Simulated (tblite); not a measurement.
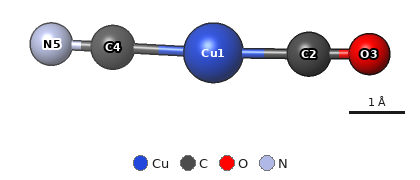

Figure 1. The input geometry (ball-and-stick view, seen at a tilt; atoms are numbered from 1 in the order of the input). Sticks mark near contacts. Bond lengths as drawn: C–Cu 1.79 to 1.89 Å, C–N 1.15 Å and C–O 1.13 Å.

Energy and gradient calculation, with input and output: C2CuNO

System: C2CuNO (Cu(CO)(CN)), SMILES N#[C][Cu]<-[C-]#[O+].
Method: IPEA1-xTB, U-SCC (tblite 0.8.0).

The geometry comes from this level: GFN2-xTB.

**The input (xtb_job.py)**
```python
"""IPEA1-xTB energy and gradient"""
import json
import numpy as np
from tblite.interface import Calculator
from tblite.interface import symbols_to_numbers

symbols = list(map(str, np.loadtxt("input.xyz", skiprows=2, usecols=0, dtype=str, ndmin=1)))
numbers = np.array(symbols_to_numbers(symbols))
positions = np.loadtxt("input.xyz", skiprows=2, usecols=(1, 2, 3), ndmin=2) / 0.5291772

calc = Calculator("IPEA1-xTB", numbers, positions, charge=0, uhf=0)
calc.set("accuracy", 0.1)
calc.add("spin-polarization", 1.0)
res = calc.singlepoint()

print(f"Energy: {res.get('energy'):.8f} Eh")
eps = np.atleast_2d(res.get("orbital-energies")) * 27.211386
occ = np.atleast_2d(res.get("orbital-occupations"))
filled = occ.sum(axis=0) if eps.shape[0] == 1 else occ[0]
homo = np.nonzero(filled > 0.5)[0].max()
print(f"HOMO {eps[0, homo]:.4f} eV")
if homo + 1 < eps.shape[1]:
    print(f"LUMO {eps[0, homo + 1]:.4f} eV, gap {eps[0, homo + 1] - eps[0, homo]:.4f} eV")
mu = res.get("dipole") * 2.541746
print(f"dipole: {np.linalg.norm(mu):.4f} D, components " + " ".join(f"{c:.4f}" for c in mu))
q = res.get("charges")
g = res.get("gradient")
print("atom     charge      dE/dx        dE/dy        dE/dz   (Eh/bohr)")
for i, s in enumerate(symbols):
    print(f"{s:<2}{i + 1:<3} {q[i]:9.4f} {g[i, 0]:12.7f} {g[i, 1]:12.7f} {g[i, 2]:12.7f}")
print(f"gradient norm {np.linalg.norm(g):.6f} Eh/bohr")
out = {k: np.asarray(res.get(k)).tolist() for k in ("energy", "gradient", "charges", "dipole", "orbital-energies", "orbital-occupations")}
out.update(symbols=symbols, positions=(positions * 0.529177210903).tolist())
json.dump(out, open("results.json", "w"))
```

**File input.xyz**
```
5
Cu(CO)(CN)
Cu    -0.004320     0.041440     0.042760
C      0.003950     0.020710     1.832690
O      0.011930    -0.009990     2.965780
C     -0.006560    -0.011060    -1.844330
N     -0.005010    -0.041100    -2.996910
```

Machine: 1 thread of Intel Xeon @ 2.70GHz, 189 GiB of memory available, shared host.

Command:
```bash
python xtb_job.py
```

**Output**
```
------------------------------------------------------------
  cycle        total energy    energy error   density error
------------------------------------------------------------
      1     -17.21545420753  -1.7445216E+01   4.4905925E-01
      2     -16.86962878036   3.4582543E-01   4.8297091E-01
      3     -17.66452223191  -7.9489345E-01   2.1271265E-01
      4     -17.74271808383  -7.8195852E-02   6.9140659E-02
      5     -17.76611870610  -2.3400622E-02   2.5019064E-02
      6     -17.77058731657  -4.4686105E-03   3.2607529E-03
      7     -17.77061218831  -2.4871740E-05   1.7054087E-03
      8     -17.77062327477  -1.1086459E-05   2.8843094E-04
      9     -17.77062366455  -3.8978427E-07   8.7517811E-05
     10     -17.77062371665  -5.2098169E-08   6.9943334E-06
     11     -17.77062371669  -4.2216897E-11   4.2589180E-06
     12     -17.77062371682  -1.2170176E-10   4.1688171E-08
------------------------------------------------------------

 total:                                   0.010 sec
Energy: -17.77062372 Eh
HOMO -11.5970 eV
LUMO -8.3589 eV, gap 3.2382 eV
dipole: 6.1926 D, components 0.0027 0.1992 6.1894
atom     charge      dE/dx        dE/dy        dE/dz   (Eh/bohr)
Cu1      0.1822   -0.0001016    0.0017773   -0.0042247
C 2      0.1643   -0.0003848    0.0007364   -0.0573961
O 3     -0.1082    0.0004775   -0.0016247    0.0684258
C 4      0.0343   -0.0000233   -0.0010845   -0.0070196
N 5     -0.2727    0.0000322    0.0001955    0.0002145
gradient norm 0.089730 Eh/bohr
```

**Summary**

- outcome: converged
- total energy: −17.770624 hartree
- basis functions: 29
- largest force: 3.520 eV/Å
- HOMO: −11.60 eV
- LUMO: −8.36 eV
- dipole moment: 6.19 D
- peak memory: 0.068 GiB

The tblite run behind this (5 atoms in its input) took 0.29 s on one thread of Intel Xeon at 2.7 GHz. The machine was shared with other jobs.
